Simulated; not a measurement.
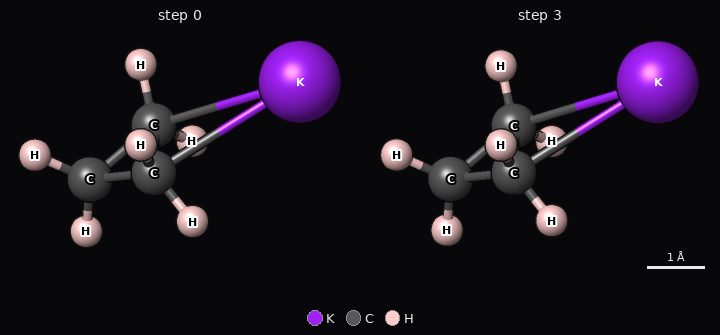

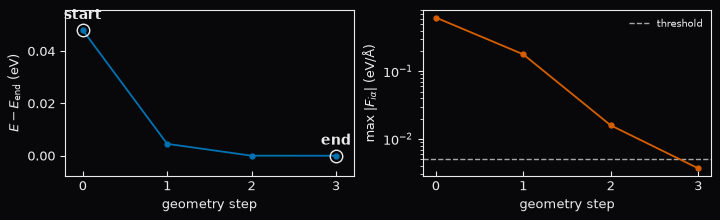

First and last geometry of a relaxation of C3H6K (charge +1), with the history of the run. The picture is a ball-and-stick view, seen from a free direction.

Computed with RKS PBE0-D4/def2-TZVP. Settings: force threshold 0.005 eV/Å; at most 200 steps.

### Did the run converge, and what did it change?

It converged. After 3 geometry steps the energy has fallen by 0.048 eV. Largest force component: 0.63 eV/Å at the start, 0.0037 eV/Å at the end. The largest move after the best rigid fit is that of the K atom, 0.037 Å. By element the largest moves are K 0.037 Å, H 0.030 Å, C 0.012 Å. Some distances before and after: C–K 3.047 → 3.011 Å, C–H 1.105 → 1.086 Å, C–C 1.507 → 1.492 Å, C–C 1.534 → 1.519 Å. The run took 13 s on 4 threads of Intel Xeon Platinum 8488C (shared host).
